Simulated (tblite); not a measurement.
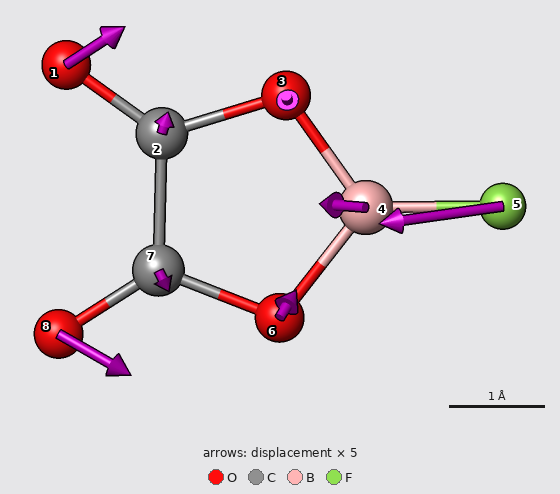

A relaxation of BC2O4F. The starting structure is drawn; purple arrows show the displacements, magnified 5 times. The two geometries are superimposed by the best rigid fit.

Style: ball-and-stick. Shown face on.

Theory: GFN2-xTB geometry optimisation, gas phase in tblite. 

> Which element moves most?

Fluorine: up to 0.28 Å, against 0.18 Å for oxygen.

> What did the optimiser do to the structure, and how much energy did it gain?

The atom that moves furthest after the best rigid fit is F5 (0.28 Å). By element the largest moves are F 0.28 Å, O 0.18 Å, B 0.13 Å, C 0.05 Å. Among the contacts that change: B4–F5 1.458 → 1.297 Å, B4–O6 1.503 → 1.374 Å, C2–C7 1.460 → 1.556 Å, C7–O8 1.272 → 1.183 Å. Among the angles between lasting bonds that change: O3–B4–O6 106.4° → 112.6°, C2–C7–O8 124.2° → 129.0°, F5–B4–O6 127.6° → 123.6°. After 24 geometry steps the energy has fallen by 145.3 kJ/mol. Cost: 0.07 s on 1 thread of Arm Neoverse V2, on a shared host.
